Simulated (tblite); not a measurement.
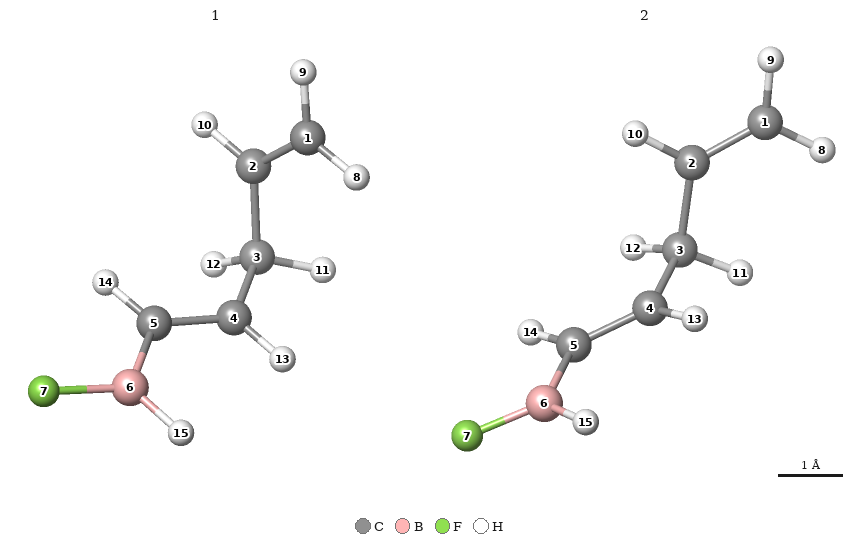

Two geometries of C₅H₈BF, drawn at one scale. One is the start of a relaxation, the other its converged end. A ball-and-stick model, seen from a free direction.

The calculation used GFN2-xTB geometry optimisation, gas phase in tblite. 

Which one is relaxed?

Answer. Structure 2 is the relaxed one. The atom that moves furthest after the best rigid fit is H8 (1.49 Å). By element the largest moves are H 1.49 Å, F 0.96 Å, C 0.72 Å, B 0.36 Å. Some distances before and after: B6–F7 1.450 → 1.322 Å, C3–H11 1.118 → 1.093 Å, C5–B6 1.565 → 1.542 Å, C3–H12 1.112 → 1.093 Å. Among the angles between lasting bonds that change: C3–C4–C5 121.1° → 125.3°, C5–B6–H15 121.1° → 124.5°, C4–C5–H14 120.7° → 117.4°. Groups turn about C2–C3 by about 50°, C3–C4 by about 45°. After 116 geometry steps the energy has fallen by 0.420 eV.

The GFN2-xTB geometry optimisation behind this (15 atoms in its input) took 0.62 s of wall time on one thread of Arm Neoverse V1, with a peak memory of 0.16 GiB. The host was shared with other jobs, which can slow a run.
